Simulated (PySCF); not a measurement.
C4H7ClN2Si (SMILES Cc1c(Cl)cnn1[SiH3])

```csv
atom,x (Å),y (Å),z (Å)
C,0.0749,1.7947,0.1218
C,-0.4901,0.4333,-0.0315
C,-1.7913,0.0154,-0.2124
Cl,-3.1890,1.0043,-0.3152
C,-1.7295,-1.3886,-0.2948
N,-0.4886,-1.7899,-0.1733
N,0.2714,-0.6901,-0.0124
Si,2.0075,-0.8997,0.1790
H,0.7937,2.0025,-0.6699
H,-0.7269,2.5267,0.0730
H,0.5864,1.8912,1.0788
H,-2.5296,-2.0870,-0.4346
H,2.1900,-2.3379,0.1135
H,2.6485,-0.1618,-0.9122
H,2.3683,-0.3055,1.4683
```

Geometry: GFN2-xTB.

Computed with CAM-B3LYP/def2-SVPD, SCF density, gas phase (PySCF).

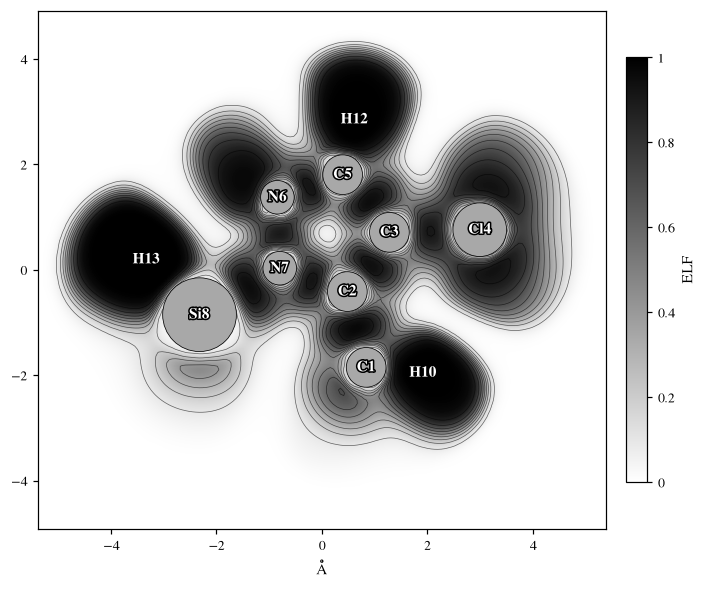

Figure 1. Electron localisation function on the plane of atoms N7, Si8 and H13. Grey discs cover the atomic cores.

**Describe what can be read from this map.**

The plane passes through C, Cl, N, Si and H nuclei.
C–N (1.31 Å): the ELF peaks at about 0.90 between the atoms: localised, covalent bonding.
N–N (1.35 Å): the ELF peaks at about 0.90 between the atoms: localised, covalent bonding.
C–C (1.38 Å): the ELF peaks at about 0.95 between the atoms (a covalent bond).
C–Cl (1.72 Å): the ELF peaks at about 0.90 between the atoms; a shared electron pair.
Si–N (1.76 Å): the ELF peaks at about 0.95 between the atoms: a polar covalent bond.
The ELF also peaks beside Cl4 and N6, away from the bonds: lone-pair regions.

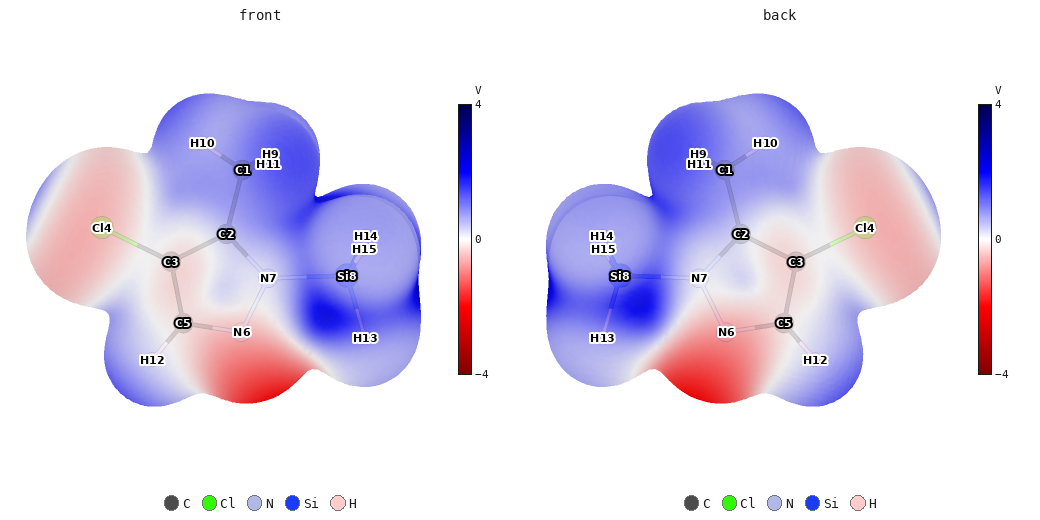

Figure 2. The electrostatic potential painted on the density surface at 0.004 e/bohr³, seen from the front and from behind; the colour scale runs from red (negative) to blue (positive).

**Where is the surface potential most negative and most positive?**

The most negative region (about −1.9 V) lies over N6, the most positive (about +2.9 V) over Si8. Cl4 shows a σ-hole: about +0.8 V at the tip opposite its bond, against about −0.4 V on its flanks. N6 is a likely acceptor of a hydrogen bond.

**How polar is the molecule by this calculation?**

Its dipole moment is 2.79 D.

Timing: the TDDFT CAM-B3LYP/def2-SVPD run behind this (15 atoms in its input) took 2 min (wall time) on one thread of Arm Neoverse N1, with a peak memory of 1 GiB. The host was shared with other jobs.
